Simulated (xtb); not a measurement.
# GFN2-xTB run of CH5FSi (SMILES C[SiH2]F)

Aim: the energy of CH5FSi. 

The results are computed with xtb 6.7.1 later snapshot.

4 further runs of the same task are left out: 4 set aside as unsound or not needed.

## 1. The system as given

CH5FSi: 8 atoms, total charge 0, spin state singlet. SMILES: `C[SiH2]F`. The shape is that of a PBE0-D4/def2-TZVP optimisation.

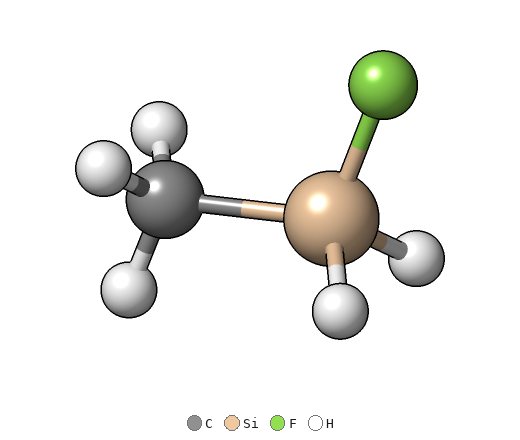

The structure, seen from a chosen angle (carbon grey, silicon light orange, fluorine green, hydrogen white).

## 2. The energy at GFN2-xTB

xcontrol reads:

```
$scc
   broydamp=0.2
$end
```

start.xyz reads:

```xyz
8

C     -0.521400     0.700300    -0.437000
Si     0.448400    -0.642000     0.395200
F      1.946500    -0.649600    -0.178800
H     -0.562400     0.542500    -1.517100
H     -1.546700     0.713200    -0.056500
H     -0.077200     1.680300    -0.248400
H      0.538700    -0.420800     1.860700
H     -0.133700    -1.981200     0.126000
```

The run is started by

```console
$ xtb start.xyz --gfn 2 -I xcontrol -c 0 -P 1 > xtb.out
```

Output:

```text
* xtb version 6.7.1
[...]
          :  # basis functions                  23          :
[...]
          :  # electrons                        20          :
[...]
          :  Hamiltonian                  GFN2-xTB          :
[...]
          :  net charge                          0          :
          :  unpaired electrons                  0          :
[...]
   *** convergence criteria satisfied after 14 iterations ***
[...]
         ::                     SUMMARY                     ::
         :::::::::::::::::::::::::::::::::::::::::::::::::::::
         :: total energy             -11.210691280992 Eh    ::
         :: gradient norm              0.034295649733 Eh/a0 ::
         :: HOMO-LUMO gap              6.607019683656 eV    ::
         ::.................................................::
         :: SCC energy               -11.304426941686 Eh    ::
         :: -> isotropic ES            0.026361465100 Eh    ::
         :: -> anisotropic ES          0.002467631332 Eh    ::
         :: -> anisotropic XC          0.003024628086 Eh    ::
         :: -> dispersion             -0.003154671395 Eh    ::
         :: repulsion energy           0.093735660694 Eh    ::
         :: add. restraining           0.000000000000 Eh    ::
         :: total charge              -0.000000000000 e     ::
         :::::::::::::::::::::::::::::::::::::::::::::::::::::
[...]
        10        2.0000           -0.4172979             -11.3553 (HOMO)
        11                         -0.1744944              -4.7482 (LUMO)
[...]
     #   Z          covCN         q      C6AA      α(0)
     1   6          3.653    -0.200    24.811     7.153
     2  14          3.409     0.537   105.046    20.135
     3   9          0.705    -0.269    11.989     4.089
     4   1          0.924     0.039     2.464     2.455
     5   1          0.924     0.026     2.649     2.545
     6   1          0.924     0.039     2.465     2.455
     7   1          0.912    -0.085     5.074     3.524
     8   1          0.912    -0.085     5.075     3.524
[...]
     #   Z sym  total        # sym  WBO       # sym  WBO       # sym  WBO
 ---------------------------------------------------------------------------
     1   6      3.982 --     5      0.993     6      0.983     4      0.983
                             2      0.925
     2  14      3.830 --     3      1.097     1      0.925     8      0.890
                             7      0.890
     3   9      1.195 --     2      1.097
     4   1      0.998 --     1      0.983
     5   1      0.999 --     1      0.993
     6   1      0.998 --     1      0.983
     7   1      0.993 --     2      0.890
     8   1      0.993 --     2      0.890
 ---------------------------------------------------------------------------
[...]
molecular dipole:
                 x           y           z       tot (Debye)
 q only:       -0.526      -0.001       0.205
   full:       -0.659       0.207       0.070       1.765
molecular quadrupole (traceless):
[...]
          | TOTAL ENERGY              -11.210691280992 Eh   |
          | GRADIENT NORM               0.034295649733 Eh/α |
          | HOMO-LUMO GAP               6.607019683656 eV   |
           -------------------------------------------------
[...]
```

Standard error:

```text
normal termination of xtb
```

Wall time 0.021 s (1 thread of Arm Neoverse V2, shared host).

## 3. Outcome

Level: GFN2-xTB.

| quantity | value |
| --- | --- |
| total energy | -11.21069 Eh |
| dipole moment | 1.76 D |
| HOMO energy | -11.36 eV |
| LUMO energy | -4.75 eV |
| HOMO–LUMO gap | 6.61 eV |
| dispersion energy | -8.28 kJ/mol |
| mean polarisability (D4 model) | 45.9 bohr³ |
